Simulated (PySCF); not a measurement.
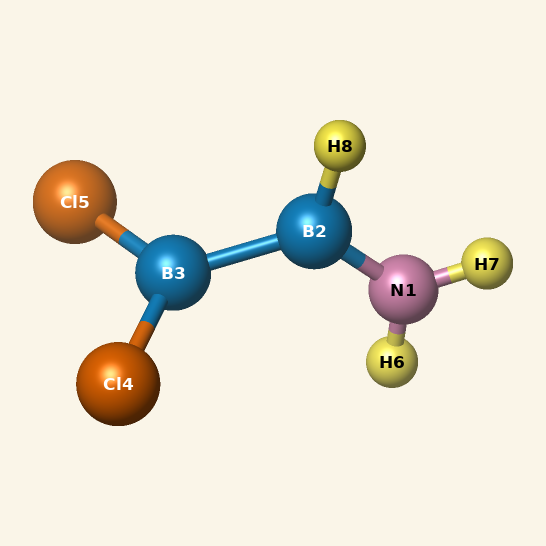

The geometry was computed by an optimisation with PBE0-D3(BJ)/def2-SVP. No frequency run is at hand to confirm it as a minimum. Properties computed with B3LYP/pcJ-1 indirect spin-spin coupling, non-relativistic, gas phase (PySCF 2.14.0). Isotopes: 11B, 1H, 15N.

Give the spin–spin coupling constants of these pairs, with the number of bonds between them: B2/B3, N1/B3, B2/H6, B2/H7, B3/H6, B3/H7, H6/H8.

```csv
pair,bonds apart,J (Hz)
"B2, B3",1,108.5
"N1, B3",2,−2.7
"B2, H6",2,0.9
"B2, H7",2,−1.8
"B3, H6",3,6.3
"B3, H7",3,13.7
"H6, H8",3,17.3
```

Time and hardware: the B3LYP/pcJ-1 indirect spin-spin coupling run behind this (8 atoms in its input) took 47 s (wall time) on one thread of Intel Xeon at 2.5 GHz, with a peak memory of 0.8 GiB. The host was shared, so the time is rough.
